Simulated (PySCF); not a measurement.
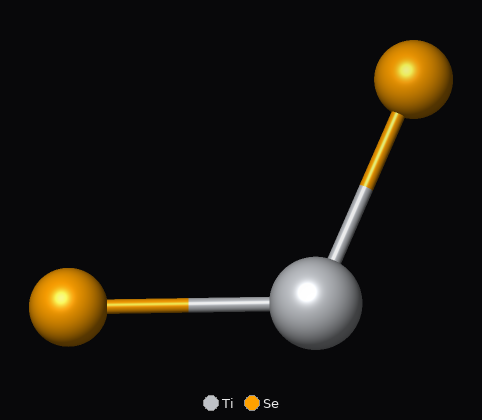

Charge 0, singlet. Computed geometry: B3LYP/def2-SVP optimisation. Method: RKS-based B3LYP, Ti def2-SVP, Se def2-SVP; non-relativistic; density fitting (PySCF 2.14.0).

Predict the main results.

The species is TiSe2.
- dipole moment: 5.48 D
- HOMO energy (Kohn–Sham orbital): −5.95 eV
- LUMO energy (Kohn–Sham orbital): −3.39 eV
- HOMO–LUMO gap: 2.56 eV
- mean static polarisability: 75.1 bohr³
- ideal-gas entropy at 298 K (rigid rotor, harmonic): 308.4 J/(mol K)
- harmonic zero-point energy: 5.9 kJ/mol

The search tried a few shapes and spins; others may lie lower.

Cost: the PySCF run behind this (3 atoms in its input) took 18 s (wall time) on 4 threads (processor not recorded).
